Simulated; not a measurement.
# Y3B: candidate structures

Which of 2 starting structures gives the lowest energy for Y3B? Each is relaxed alike.

Computed with an electronic-structure code (DFT PBE, scalar-relativistic, plane waves, PAW, unless a step's input says otherwise).

1 further run of the same task is left out (it didn't finish).

**1. The starting structure**

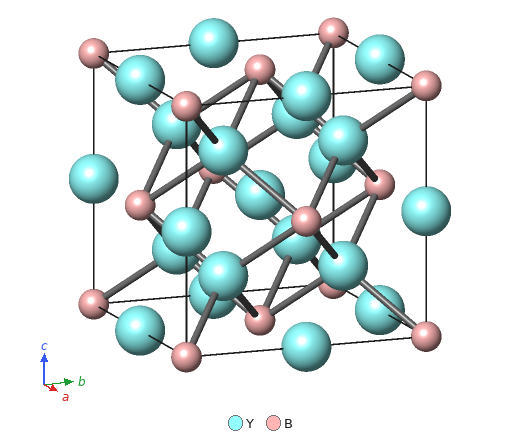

Start, viewed slightly off an axis; yttrium teal, boron pink. Atoms on the faces are drawn again on the opposite ones. The cell drawn here is the conventional one.

As a file:

```
Y B
1.0
     0.00000    3.67113    3.67113
     3.67113    0.00000    3.67113
     3.67113    3.67113    0.00000
Y B
3 1
Direct
  0.50000 0.50000 0.50000
  0.25000 0.25000 0.25000
  0.75000 0.75000 0.75000
  0.00000 0.00000 0.00000
```

This is candidate A: BiF3 (D0_3) type (Fm-3m, No. 225).

**2. A first look at the start (candidate A)**

input.yaml reads:

```yaml
crystal:
  lattice:
    - [0.0, 3.6711343446, 3.6711343446]
    - [3.6711343446, 0.0, 3.6711343446]
    - [3.6711343446, 3.6711343446, 0.0]
  atoms:
    - { symbol: "Y", position: [0.5, 0.5, 0.5] }
    - { symbol: "Y", position: [0.25, 0.25, 0.25] }
    - { symbol: "Y", position: [0.75, 0.75, 0.75] }
    - { symbol: B, position: [0.0, 0.0, 0.0] }
basis:
  ecutwfc: 420
kpoints:
  mp_grid: { grid: [4, 4, 4] }
hamiltonian:
  xc: pbe
scf:
  occupations: { method: gaussian, width: 0.1 }
  lower_state_search: "off"
output:
  forces: true
  stress: true
  eigenvalues: true
```

On the command line:

```bash
dft run input.yaml --threads 1 --pin off --max-ram 2560MiB --backend cpu --events-out ev --progress --plain --runs-dir out
```

What it wrote, cut to the lines that bear on the results:

```text
Warning: RAYON_NUM_THREADS=1 ignored (pool sized by the plan → 1); use --threads N
[...]
Pseudopotentials: kind: paw
Pseudopotential: Y, paw, valence charge 11, recommended cutoff 420 eV (normal), Y.paw
Pseudopotential: B, paw, valence charge 3, recommended cutoff 420 eV (normal), B.paw
Functional definition: PBE
[...]
Crystal: 4 atoms, lattice volume = 98.953 Å³
Basis set: ecut = 420 eV, 1917 PW (Γ), exchange–correlation on 72×72×72 points (8 copies of the dense FFT grid, shifted against one another)
Bands: 22, of which v1, the nominal top of the filled ones, is band 18 counted from 1 (17 counted from 0)
Symmetry: 48 space group operations
Space group: Fm-3m (ITA 225), of the structure as read, at distance tolerance 4.6e-5 Å
[...]
SCF converged after 6 iterations
Free energy (F): -11698.917414 eV
[...]
E sigma→0 (E₀):  -11698.889670 eV
Entropy (-TS):   -0.055488 eV (-13.872 meV/atom)
Fermi energy:    10.099932 eV
[...]
--- Forces (eV/Å), atoms counted from 1 ---
  atom   1  Y      0.00000000     0.00000000     0.00000000
  atom   2  Y      0.00000000     0.00000000    -0.00000000
  atom   3  Y     -0.00000000    -0.00000000     0.00000000
  atom   4  B     -0.00000000    -0.00000000    -0.00000000
[...]
--- Stress (GPa, compression-positive) ---
       -2.427135       0.000000      -0.000000
        0.000000      -2.427135       0.000000
        0.000000      -0.000000      -2.427135
  P = ⅓ Tr σ = -2.4271 GPa (-24.271 kbar)
--- Band table (eV; the first three rows and the last of 8) ---
[... band rows left out ...]
[...]
```

Wall time 0.71 s (1 thread of Intel Xeon 6975P-C (Granite Rapids), shared host); peak memory 0.36 GiB.

Read-out: pressure -2.4 GPa, largest force 0.00 eV/Å, gap on this mesh none (metal). By this gap the next run takes a mesh of 12×12×12.

**3. The relaxation (candidate A)**

input.yaml: that of step 2 with these lines changed.

```diff
@@ -13,3 +13,3 @@
 kpoints:
-  mp_grid: { grid: [4, 4, 4] }
+  mp_grid: { grid: [12, 12, 12] }
 hamiltonian:
@@ -18,3 +18,2 @@
   occupations: { method: gaussian, width: 0.1 }
-  lower_state_search: "off"
 output:
@@ -23 +22,6 @@
   eigenvalues: true
+relax:
+  adjacent_minimum: "off"
+  f_tol: 0.01
+  max_steps: 80
+  cell: { stress_tol: 0.05 }
```

On the command line:

```bash
dft run input.yaml --threads 1 --pin off --max-ram 2560MiB --backend cpu --events-out ev --progress --plain --runs-dir out
```

What it wrote:

```text
Warning: RAYON_NUM_THREADS=1 ignored (pool sized by the plan → 1); use --threads N
Engine: dft, x86_64-unknown-linux-gnu
[... 4 set-up lines as earlier in the session ...]
  parameter kappa = 0.804
  parameter beta = 0.06672455060314922
  exchange = pbe_x(kappa = kappa, mu = beta*pi^2/3)
  correlation = pbe_c(beta = beta)
Crystal: 4 atoms, lattice volume = 98.953 Å³
Basis set: ecut = 420 eV, 1917 PW (Γ), exchange–correlation on 72×72×72 points (8 copies of the dense FFT grid, shifted against one another)
Bands: 22, of which v1, the nominal top of the filled ones, is band 18 counted from 1 (17 counted from 0)
[... 2 set-up lines as earlier in the session ...]
k-points: 72 of 1728
Non-local potential: Y, projectors of the file, l = 0: 3, l = 1: 2, l = 2: 2, l = 3: 1
Non-local potential: B, projectors of the file, l = 0: 2, l = 1: 2, l = 2: 1
PAW form: soft (Blöchl's): semilocal exchange-correlation on the pseudo side does not see the compensation charge
PAW one-centre angular grid: Y, 590 points (default); XC on 64 Gauss nodes
PAW one-centre angular grid: B, 110 points (default); XC on 64 Gauss nodes
Initial density: superposition of atomic densities (neutral atoms: chi_scale 0, normalization atom), corrected by the library's trained network
Initial wavefunctions: pseudopotential atomic-orbital guess
Functional: x = pbe(κ = 0.804, μ = 0.2195149727645171), c = pbe(β = 0.06672455060314922)
SCF iter   1: F=—  HF=-11698.927455 eV  |F-HF|=—  |Δ(HF+E_count)|=         —  Δρ=2.12e-3  dr2=5.30e-3  ethr=1.77e-3  ⟨swp⟩=4.6  Hψ=6520  notcnv=0
preconditioner: auto → Kerker (q_TF=auto, 2.305 Å⁻¹)  [metal: Δε(μ)=0.001 eV  Ē_g=2.860 eV  σ=0.100 eV  W_gap=0.01  n_scr=14 (ndim 8)  ℏωp=12.9 eV  f_vac=0.000  D(μ)=9.43/eV (n_scr^D=112)]
SCF iter   2: F=—  HF=-11698.925593 eV  |F-HF|=—  |Δ(HF+E_count)|=   1.86e-3  Δρ=1.24e-3  dr2=1.15e-3  ethr=1.47e-5  ⟨swp⟩=1.9  Hψ=2857  notcnv=0
SCF iter   3: F=—  HF=-11698.926100 eV  |F-HF|=—  |Δ(HF+E_count)|=   5.07e-4  Δρ=3.56e-4  dr2=1.25e-4  ethr=3.20e-6  ⟨swp⟩=2.0  Hψ=1953  notcnv=0
SCF iter   4: F=—  HF=-11698.926128 eV  |F-HF|=—  |Δ(HF+E_count)|=   2.87e-5  Δρ=7.30e-5  dr2=5.26e-6  ethr=3.48e-7  ⟨swp⟩=2.0  Hψ=1936  notcnv=0
SCF iter   5: F=—  HF=-11698.926132 eV  |F-HF|=—  |Δ(HF+E_count)|=   3.80e-6  Δρ=1.46e-5  dr2=2.77e-7  ethr=1.46e-8  ⟨swp⟩=2.3  Hψ=2311  notcnv=0
SCF iter   6: F=-11698.926132 eV  HF=-11698.926132 eV  |F-HF|=8.49e-10  |Δ(HF+E_count)|=   1.39e-8  Δρ=3.21e-6  dr2=7.81e-9  ethr=2.78e-10  ⟨swp⟩=4.4  Hψ=5280  notcnv=0
SCF 1 converged in 6 iterations: F = -11698.926132 eV  dr2 = 7.81e-9
relax step   1: F+E_penalty+E_count = -11698.92613220 eV  Δ(F+E_penalty+E_count) = +0.000e0 eV  max|allowed force component| = 9.252e-18 eV/Å  Δτ_max = 0.0000 Å  P = -2.568 GPa  Ω = 98.953 Å³  (6 SCF iters, dr2 threshold 1.00e-7 eV, accepted)
Crystal: 4 atoms, lattice volume = 90.993 Å³
Basis set: ecut = 420 eV, 1807 PW (Γ), exchange–correlation on 72×72×72 points (8 copies of the dense FFT grid, shifted against one another)
Initial density: handed on by an earlier stage of this run
Initial wavefunctions: those handed on with the density
iter 1 solved again at ethr=4.63e-6 eV; its pass at ethr=3.10e-3 eV (dr2=1.67e-3 eV) is discarded
SCF iter   1: F=—  HF=-11698.964686 eV  |F-HF|=—  |Δ(HF+E_count)|=         —  Δρ=1.92e-3  dr2=1.87e-3  ethr=4.63e-6  ⟨swp⟩=2.0  Hψ=9980  notcnv=0
preconditioner: auto → Kerker (q_TF=auto, 2.338 Å⁻¹)  [metal: Δε(μ)=0.005 eV  Ē_g=3.004 eV  σ=0.100 eV  W_gap=0.03  n_scr=14 (ndim 8)  ℏωp=13.5 eV  f_vac=0.000  D(μ)=8.69/eV (n_scr^D=112)]
SCF iter   2: F=—  HF=-11698.964433 eV  |F-HF|=—  |Δ(HF+E_count)|=   2.53e-4  Δρ=1.01e-3  dr2=5.10e-4  ethr=4.63e-6  ⟨swp⟩=2.1  Hψ=2904  notcnv=0
SCF iter   3: F=—  HF=-11698.964420 eV  |F-HF|=—  |Δ(HF+E_count)|=   1.32e-5  Δρ=1.07e-4  dr2=7.08e-6  ethr=1.42e-6  ⟨swp⟩=2.0  Hψ=2895  notcnv=0
SCF iter   4: F=—  HF=-11698.964429 eV  |F-HF|=—  |Δ(HF+E_count)|=   8.91e-6  Δρ=2.37e-5  dr2=7.59e-7  ethr=1.97e-8  ⟨swp⟩=2.9  Hψ=3159  notcnv=0
SCF iter   5: F=-11698.964429 eV  HF=-11698.964429 eV  |F-HF|=2.95e-8  |Δ(HF+E_count)|=   4.03e-8  Δρ=7.23e-6  dr2=6.44e-8  ethr=1.11e-9  ⟨swp⟩=5.0  Hψ=6281  notcnv=0
SCF 2 converged in 5 iterations: F = -11698.964429 eV  dr2 = 6.44e-8
relax step   2: F+E_penalty+E_count = -11698.96442916 eV  Δ(F+E_penalty+E_count) = -3.830e-2 eV  max|allowed force component| = 1.180e-16 eV/Å  Δτ_max = 0.0000 Å  P = +1.331 GPa  Ω = 90.993 Å³  energy of the carried Pulay correction = +1.001e-3 eV  (5 SCF iters, dr2 threshold 4.00e-7 eV, accepted)
Crystal: 4 atoms, lattice volume = 93.563 Å³
Basis set: ecut = 420 eV, 1837 PW (Γ), exchange–correlation on 72×72×72 points (8 copies of the dense FFT grid, shifted against one another)
iter 1 solved again at ethr=6.08e-7 eV; its pass at ethr=3.10e-3 eV (dr2=2.19e-4 eV) is discarded
SCF iter   1: F=—  HF=-11698.973715 eV  |F-HF|=—  |Δ(HF+E_count)|=         —  Δρ=6.71e-4  dr2=2.39e-4  ethr=6.08e-7  ⟨swp⟩=2.6  Hψ=9122  notcnv=0
preconditioner: auto → Kerker (q_TF=auto, 2.327 Å⁻¹)  [metal: Δε(μ)=0.009 eV  Ē_g=2.956 eV  σ=0.100 eV  W_gap=0.05  n_scr=14 (ndim 8)  ℏωp=13.3 eV  f_vac=0.000  D(μ)=9.00/eV (n_scr^D=112)]
SCF iter   2: F=—  HF=-11698.973683 eV  |F-HF|=—  |Δ(HF+E_count)|=   3.14e-5  Δρ=3.50e-4  dr2=6.64e-5  ethr=6.08e-7  ⟨swp⟩=2.1  Hψ=2902  notcnv=0
SCF iter   3: F=—  HF=-11698.973679 eV  |F-HF|=—  |Δ(HF+E_count)|=   4.52e-6  Δρ=4.11e-5  dr2=9.81e-7  ethr=1.84e-7  ⟨swp⟩=2.0  Hψ=2896  notcnv=0
SCF iter   4: F=-11698.973679 eV  HF=-11698.973679 eV  |F-HF|=1.29e-7  |Δ(HF+E_count)|=   4.02e-7  Δρ=1.22e-5  dr2=2.50e-7  ethr=1.11e-9  ⟨swp⟩=5.0  Hψ=6456  notcnv=0
SCF 3 converged in 4 iterations: F = -11698.973679 eV  dr2 = 2.50e-7
relax step   3: F+E_penalty+E_count = -11698.97367916 eV  Δ(F+E_penalty+E_count) = -9.250e-3 eV  max|allowed force component| = 7.401e-17 eV/Å  Δτ_max = 0.0000 Å  P = -0.104 GPa  Ω = 93.563 Å³  energy of the carried Pulay correction = +6.687e-4 eV  (4 SCF iters, dr2 threshold 4.00e-7 eV, accepted)
Crystal: 4 atoms, lattice volume = 93.372 Å³
iter 1 solved again at ethr=5.77e-9 eV; its pass at ethr=3.10e-3 eV (dr2=2.08e-6 eV) is discarded
SCF iter   1: F=—  HF=-11698.973763 eV  |F-HF|=—  |Δ(HF+E_count)|=         —  Δρ=4.74e-5  dr2=1.29e-6  ethr=5.77e-9  ⟨swp⟩=2.6  Hψ=8976  notcnv=0
preconditioner: auto → Kerker (q_TF=auto, 2.328 Å⁻¹)  [metal: Δε(μ)=0.009 eV  Ē_g=2.960 eV  σ=0.100 eV  W_gap=0.05  n_scr=14 (ndim 8)  ℏωp=13.3 eV  f_vac=0.000  D(μ)=8.97/eV (n_scr^D=112)]
SCF iter   2: F=—  HF=-11698.973768 eV  |F-HF|=—  |Δ(HF+E_count)|=   4.94e-6  Δρ=2.37e-5  dr2=3.02e-7  ethr=3.59e-9  ⟨swp⟩=2.5  Hψ=2929  notcnv=0
SCF iter   3: F=-11698.973768 eV  HF=-11698.973768 eV  |F-HF|=2.24e-9  |Δ(HF+E_count)|=   5.87e-8  Δρ=2.36e-6  dr2=1.83e-9  ethr=7.53e-11  ⟨swp⟩=2.5  Hψ=6193  notcnv=0
SCF 4 converged in 3 iterations: F = -11698.973768 eV  dr2 = 1.83e-9
relax step   4: F+E_penalty+E_count = -11698.97376817 eV  Δ(F+E_penalty+E_count) = -8.901e-5 eV  max|allowed force component| = 8.674e-17 eV/Å  Δτ_max = 0.0000 Å  P = -0.004 GPa  Ω = 93.372 Å³  energy of the carried Pulay correction = +6.932e-4 eV  (3 SCF iters, dr2 threshold 2.71e-8 eV, accepted)
Initial wavefunctions: pseudopotential atomic-orbital guess (no wavefunctions were taken with the density)
iter 1 solved again at ethr=8.99e-8 eV; its pass at ethr=3.10e-3 eV (dr2=3.24e-5 eV) is discarded
SCF iter   1: F=—  HF=-11698.973151 eV  |F-HF|=—  |Δ(HF+E_count)|=         —  Δρ=3.45e-5  dr2=1.60e-7  ethr=8.99e-8  ⟨swp⟩=3.0  Hψ=11133  notcnv=0
SCF iter   2: F=—  HF=-11698.973157 eV  |F-HF|=—  |Δ(HF+E_count)|=   5.78e-6  Δρ=1.86e-5  dr2=3.31e-8  ethr=4.45e-10  ⟨swp⟩=2.0  Hψ=2283  notcnv=0
SCF iter   3: F=—  HF=-11698.973157 eV  |F-HF|=—  |Δ(HF+E_count)|=   3.72e-7  Δρ=4.62e-6  dr2=2.86e-9  ethr=9.19e-11  ⟨swp⟩=2.0  Hψ=2007  notcnv=0
SCF iter   4: F=-11698.973157 eV  HF=-11698.973157 eV  |F-HF|=3.64e-12  |Δ(HF+E_count)|=   2.29e-8  Δρ=1.75e-7  dr2=2.22e-11  ethr=1.00e-12  ⟨swp⟩=3.1  Hψ=6574  notcnv=0
SCF 5 converged in 4 iterations: F = -11698.973157 eV  dr2 = 2.22e-11
relax step   5: F+E_penalty+E_count = -11698.97315733 eV  Δ(F+E_penalty+E_count) = +6.108e-4 eV  max|allowed force component| = 5.089e-17 eV/Å  Δτ_max = 0.0000 Å  P = -0.009 GPa  Ω = 93.372 Å³  stress off target by 8.50e-3 GPa  SCF on the basis re-selected at this cell (its energy is not comparable with the rows above)  (4 SCF iters)
basis re-selected at this cell: Δ(F+E_penalty+E_count) = +6.108e-4 eV, ΔP = -0.005 GPa vs the last step (what re-selecting the basis moved, of the pressure what is left beyond the Pulay correction that the steps carried, after the strain that the cell walked since its last selection, with what the two solves' SCF thresholds leave and, on support functions, any second-order correction that the steps lacked; it is no measure of the basis error at this ecutwfc). This SCF's stress stands 8.50e-3 GPa from its target on what of the cell is left free (relax.cell.stress_tol is 5.00e-2 GPa) and its largest allowed force component is 5.09e-17 eV/Å (relax.f_tol is 1.00e-2 eV/Å): within both
SCF converged after 4 iterations
Free energy (F): -11698.973157 eV
Harris-Foulkes:  -11698.973157 eV  (|F-HF|=3.64e-12)
Internal energy: -11698.928297 eV  (E = F + TS)
E sigma→0 (E₀):  -11698.950727 eV
Entropy (-TS):   -0.044860 eV (-11.215 meV/atom)
Fermi energy:    10.806405 eV
--- Per-component energies (eV) ---
  E_band       = -296.172967
  E_kinetic    = 961.120408
  E_local      = -1742.985229  (includes V_loc(G=0)·N_el)
  E_nonlocal   = 164.206217
  E_hartree    = 559.315800
  E_xc         = -551.009502
  E_vxc        = -634.165046  (∫ρ·V_xc dr)
  E_paw        = -8554.981514  (= ΣΔE_a)
  E_vpaw       = -162.980815  (= ΣTr[D̂ρ^β])
  E_aug_tail   = 0.000009  (compensation charges beyond the density's cutoff)
  E_ewald      = -2534.594486
  E_smearing   = -0.044860  (= −TS)
  E_closure    = 0.000000  (closes the sum)
  Σ components = -11698.973157   (vs F -11698.973157, Δ=0.00e0)
--- Forces (eV/Å), atoms counted from 1 ---
  atom   1  Y      0.00000000    -0.00000000     0.00000000
  atom   2  Y      0.00000000     0.00000000     0.00000000
  atom   3  Y     -0.00000000    -0.00000000    -0.00000000
  atom   4  B      0.00000000    -0.00000000     0.00000000
  max |Σ_I F_I| component: 2.08e-17 eV/Å
--- Stress (GPa, compression-positive) ---
       -0.008500       0.000000       0.000000
        0.000000      -0.008500      -0.000000
        0.000000       0.000000      -0.008500
  P = ⅓ Tr σ = -0.0085 GPa (-0.085 kbar)
--- Band table (eV; the first three rows and the last of 72) ---
  k-point 0: bands = ["-31.8466", "-31.5071", "-31.4794", "-12.0990", "-12.0990", "-12.0990", "-11.7385", "-11.7385", "-11.7385", "-11.2735", "-11.2735", "-11.2735", "4.0288", "9.2981", "9.2981", "9.2981", "9.3956", "9.3956", "10.8312", "11.5037", "11.5037", "11.5037"]
  k-point 1: bands = ["-31.8430", "-31.5082", "-31.4822", "-12.1131", "-12.1091", "-12.1091", "-11.7281", "-11.7281", "-11.7089", "-11.2904", "-11.2737", "-11.2737", "4.0908", "9.0685", "9.1301", "9.1301", "9.6540", "9.6540", "11.1390", "11.4489", "11.4764", "11.4764"]
  k-point 2: bands = ["-31.8327", "-31.5115", "-31.4897", "-12.1389", "-12.1341", "-12.1341", "-11.7023", "-11.7023", "-11.6410", "-11.3360", "-11.2739", "-11.2739", "4.2652", "8.6710", "9.0115", "9.0115", "10.0287", "10.0287", "11.1834", "11.4096", "11.4096", "11.8322"]
  k-point 71: bands = ["-31.7570", "-31.5399", "-31.5399", "-12.3628", "-12.1542", "-12.1542", "-11.7846", "-11.4549", "-11.4493", "-11.3423", "-11.3423", "-11.2892", "5.1699", "8.4633", "8.4633", "9.5415", "9.8265", "10.9358", "10.9358", "11.2853", "12.2619", "12.3432"]
--- Relaxed structure (4 steps of the walk, 4 accepted, 1 SCFs on fresh bases) ---
  F+E_penalty+E_count = -11698.97315733 eV   max|allowed force component| = 5.089e-17 eV/Å   (the final SCF, on the basis selected at the relaxed cell)
  cell:  # Å, volume = 93.3719 Å³
    - [-4.076297626316472e-34, 3.6007699360626586, 3.6007699360626586]
    - [3.6007699360626586, 1.1209818472370297e-33, 3.6007699360626586]
    - [3.6007699360626586, 3.6007699360626586, 7.260905146876214e-34]
  atoms:
    - { symbol: Y, position: [0.5, 0.5, 0.5] }
    - { symbol: Y, position: [0.25, 0.25, 0.25] }
    - { symbol: Y, position: [0.7500000000000001, 0.7500000000000001, 0.7500000000000001] }
    - { symbol: B, position: [6.0757161450088605e-34, -9.912044337195033e-34, -2.7096965660248853e-34] }
```

Run time: 19 s. Hardware: 1 thread of Intel Xeon 6975P-C (Granite Rapids), shared host; peak memory 0.5 GiB.

The steps of the relaxation:

```
step  E - E(step 1) (eV/cell)  largest force component (eV/Å)  pressure (GPa)  volume (Å³)
   1                   0.0000                          0.0000           -2.57        98.95
   2                  -0.0383                          0.0000            1.33        90.99
   3                  -0.0475                          0.0000           -0.10        93.56
   4                  -0.0476                          0.0000            0.00        93.37
   5                  -0.0470                          0.0000           -0.01        93.37
```

Step 1 is the start. Step 5 repeats the geometry before it on a plane-wave basis chosen anew for that cell, so its energy need not be comparable with the rows above.

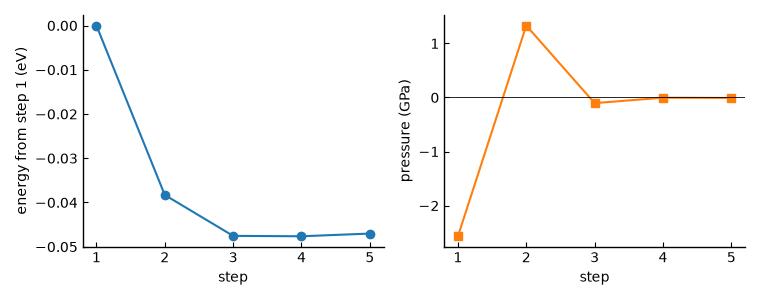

Energy and pressure along the relaxation.

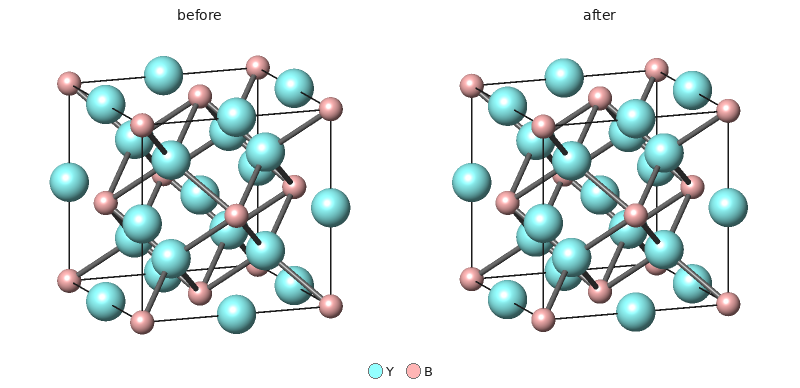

The structure before (left) and after (right) the relaxation, drawn at the same scale.

Lengths and angles in the start's conventional setting:

|  | before | after | change |
| --- | --- | --- | --- |
| a (Å) | 7.342 | 7.202 | -1.9 % |
| b (Å) | 7.342 | 7.202 | -1.9 % |
| c (Å) | 7.342 | 7.202 | -1.9 % |
| volume (Å³/atom) | 24.74 | 23.34 | -5.6 % |
| shortest distance (Å) | 3.179 | 3.118 | -1.9 % |
| space group (0.01 Å) | Fm-3m | Fm-3m | same |

The run keeps the 48 symmetry operations of the start, so it could not have lowered the symmetry.

**4. Reference for the rattle test (candidate A)**

input.yaml reads:

```yaml
crystal:
  lattice:
    - [-3.6007699361, 0.0, -3.6007699361]
    - [-3.6007699361, -3.6007699361, 0.0]
    - [-7.2015398721, 3.6007699361, 3.6007699361]
  atoms:
    - { symbol: "Y", position: [0.25, 0.25, 0.25] }
    - { symbol: "Y", position: [0.75, 0.75, 0.75] }
    - { symbol: "Y", position: [0.625, 0.625, 0.125] }
    - { symbol: "Y", position: [0.125, 0.125, 0.625] }
    - { symbol: "Y", position: [0.875, 0.875, 0.375] }
    - { symbol: "Y", position: [0.375, 0.375, 0.875] }
    - { symbol: B, position: [1.0, 1.0, 0.0] }
    - { symbol: B, position: [0.5, 0.5, 0.5] }
basis:
  ecutwfc: 420
kpoints:
  mp_grid: { grid: [6, 6, 6] }
hamiltonian:
  xc: pbe
scf:
  occupations: { method: gaussian, width: 0.1 }
output:
  forces: true
  stress: true
  eigenvalues: true
```

On the command line:

```bash
dft run input.yaml --threads 1 --pin off --max-ram 2560MiB --backend cpu --events-out ev --progress --plain --runs-dir out
```

What it wrote, cut to the lines that bear on the results:

```text
Warning: RAYON_NUM_THREADS=1 ignored (pool sized by the plan → 1); use --threads N
[...]
[... 4 set-up lines as earlier in the session ...]
[...]
Crystal: 8 atoms, lattice volume = 186.744 Å³
[...]
  atom   5  Y      0.01265473    -0.01265473    -0.01265473
  atom   6  Y      0.01265473    -0.01265473    -0.01265473
  atom   7  B      0.00000000     0.00000000    -0.00000000
  atom   8  B     -0.00000000     0.00000000    -0.00000000
[...]
--- Stress (GPa, compression-positive) ---
        0.027353      -0.004305      -0.004305
       -0.004305       0.027353       0.004305
       -0.004305       0.004305       0.027353
  P = ⅓ Tr σ = 0.0274 GPa (0.274 kbar)
--- Band table (eV; the first three rows and the last of 32) ---
[...]
```

Wall time 6.9 s (1 thread of Intel Xeon 6975P-C (Granite Rapids), shared host); peak memory 0.56 GiB.

The cell is 2 times the relaxed one, so that distortions of longer period can show.

[end of part 1 of 3]
